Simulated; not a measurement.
# Simulated scanning tunnelling microscopy of Cu(533)

Constant-current images of Cu(533), simulated with PBE, 24 × 8 k-points in the plane, at a sample bias of −1 V and +1 V. Heights count from the topmost atom.

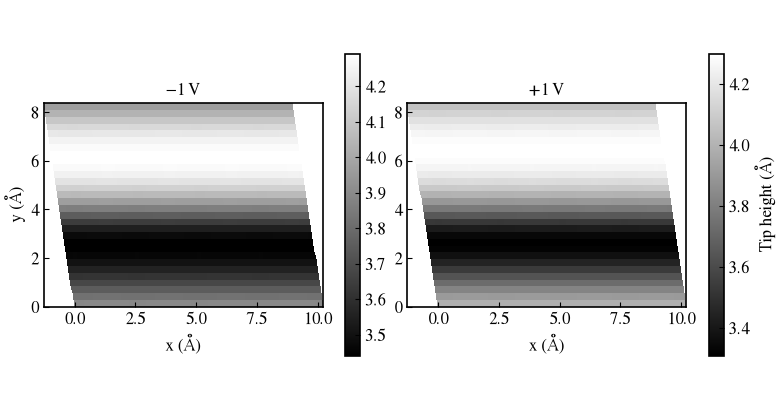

At −1 V, where electrons tunnel out of filled states of the sample, the tip stands highest along rows of Cu atoms, the edges of this face's steps, and its height varies by 0.85 Å. At +1 V, where electrons tunnel into empty states of the sample, the tip stands highest along rows of Cu atoms, the edges of this face's steps, and its height varies by 0.99 Å. Both polarities show the maximum at the same kind of site. The images rest on the density of states at the tip's centre (Tersoff–Hamann), without a real tip's shape or forces.

The run (SCF and DOS, PBE, Cu, 11 atoms, k-mesh 24×8×1, cutoff 420 eV) took 6.6 min on 4 threads of Arm Neoverse V1, shared host.
